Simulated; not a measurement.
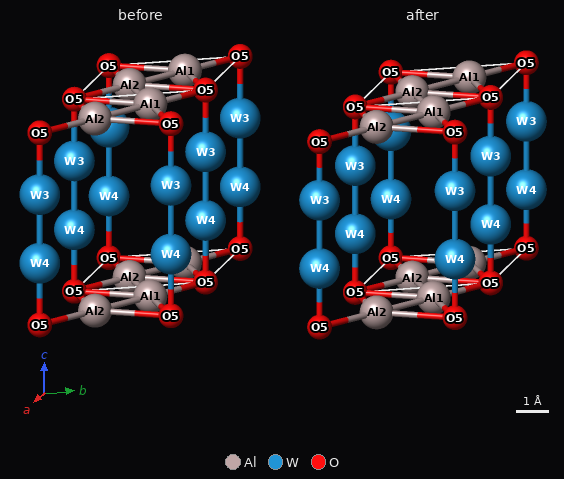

The structure of a crystal of Al2W2O (a generated structure, set up in P6/mmm) (coarse preliminary run) before (left) and after (right) a relaxation, at one scale.

Style: ball-and-stick. Shown: the cell of the calculation, repeated 2 × 1 × 1 with one cell outlined, slightly off an axis.

Method: DFT PBE, scalar-relativistic, plane waves, PAW.

The input:
```yaml
crystal:
  lattice:
    - [4.2816683566, 0.0, 0.0]
    - [-2.1408341783, 3.7080335674, 0.0]
    - [0.0, 0.0, 6.2566110729]
  atoms:
    - { symbol: Al, position: [0.3333333333, 0.6666666667, 0.0] }
    - { symbol: Al, position: [0.6666666667, 0.3333333333, 0.0] }
    - { symbol: W, position: [0.0, 0.0, 0.6786794492] }
    - { symbol: W, position: [0.0, 0.0, 0.3213205508] }
    - { symbol: O, position: [0.0, 0.0, 0.0] }
basis:
  ecutwfc: 420
kpoints:
  mp_grid: { grid: [6, 6, 4] }
hamiltonian:
  xc: pbe
scf:
  occupations: { method: gaussian, width: 0.1 }
  lower_state_search: "off"
output:
  forces: true
  stress: true
  eigenvalues: true
relax:
  adjacent_minimum: "off"
  f_tol: 0.04
  max_steps: 70
  cell: { stress_tol: 0.4 }
```

Run as
```bash
dft run input.yaml --threads 1 --pin off --max-ram 2560MiB --backend cpu --events-out ev --progress --plain --runs-dir out
```

Summarise the run.

Answer. The largest moves relative to the cell, 0.031 Å, are those of W3 and W4. W3 goes along +c. Al and O stay in place. Cell: a = b 4.282 → 4.420 Å (+3.2 %), c 6.257 → 6.041 Å (−3.4 %). Volume +2.9 %. Among the contacts that change: W3–O5 2.010 → 1.910 Å, Al1–Al2 2.472 → 2.552 Å, Al1–O5 2.472 → 2.552 Å, W3–W4 2.236 → 2.222 Å. The space group stays P6/mmm (No. 191). After 5 accepted moves (7 points after the start) the energy has fallen by 29.1 meV per atom. The largest force component goes from 1.2 to 0.022 eV/Å. The pressure goes from −0.09 to 0.04 GPa. The line search rejected the trial step at point 2 of the run, counted from 0. The SCF was repeated once at an unchanged geometry on a basis and grid sized afresh for the cell, which shifted the energy by 1.2 meV per atom at most.

Time and hardware: the PBE cell relaxation behind this (5 atoms in its input) took 18 s on one thread of Intel Xeon Platinum 8581C (Emerald Rapids), with a peak memory of 0.42 GiB. The host was shared with other jobs. The program was a development build.
